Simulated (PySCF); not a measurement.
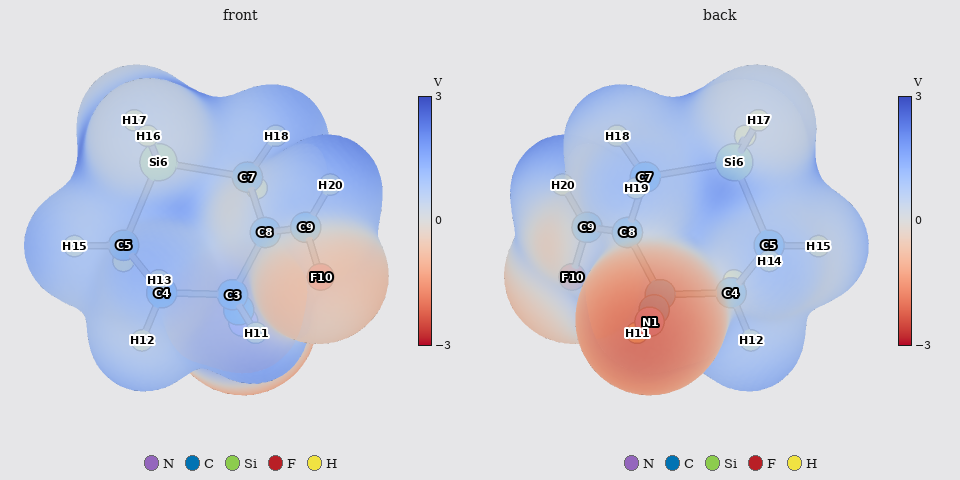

*C7H10FNSi. The electrostatic potential painted on the density surface at 0.004 e/bohr³, seen from the front and from behind; red is negative and blue positive.*

Geometry: GFN2-xTB.

Theory: PBE0/pcSseg-1, SCF density, gas phase, non-relativistic in PySCF 2.14.0.

Input file:

```
{"job": {"kind": "nmr", "xc": "PBE0", "basis": "pcSseg-1"}, "charge": 0, "multiplicity": 1}
N     -1.271568    -0.750513    -2.735525
C     -0.931575    -0.926494    -1.658169
C     -0.505719    -1.139828    -0.295153
C     -1.406357    -0.338777     0.668946
C     -1.414138     1.157417     0.362195
Si     0.344809     1.881064     0.393837
C      1.345829     0.592639    -0.605936
C      0.950441    -0.763302    -0.139756
C      1.810535    -1.582438     0.446195
F      1.450285    -2.798399     0.915460
H     -0.625353    -2.208548    -0.077216
H     -2.422330    -0.738242     0.601822
H     -1.045455    -0.510208     1.685682
H     -1.863230     1.313386    -0.621036
H     -2.060862     1.660840     1.081337
H      0.857219     1.915137     1.768686
H      0.406532     3.195982    -0.242444
H      2.419907     0.734089    -0.500504
H      1.098629     0.696634    -1.663683
H      2.857252    -1.379761     0.612225
```

Launched as:

```sh
OMP_NUM_THREADS=1 python probes_run.py task.json out
```

Q: Describe the electrostatic potential map.

A: The most negative region (about −2.0 V, or −46 kcal/mol for a unit charge) lies over N1, the most positive (about +1.9 V, or +44 kcal/mol for a unit charge) over Si6 and H20. N1 is a likely acceptor of a hydrogen bond.

Run time: the PBE0/pcSseg-1 NMR shielding run behind this (20 atoms in its input) took 2.1 min of wall time on one thread of Arm Neoverse N1, with a peak memory of 1.1 GiB. The host was shared, so the time is rough.
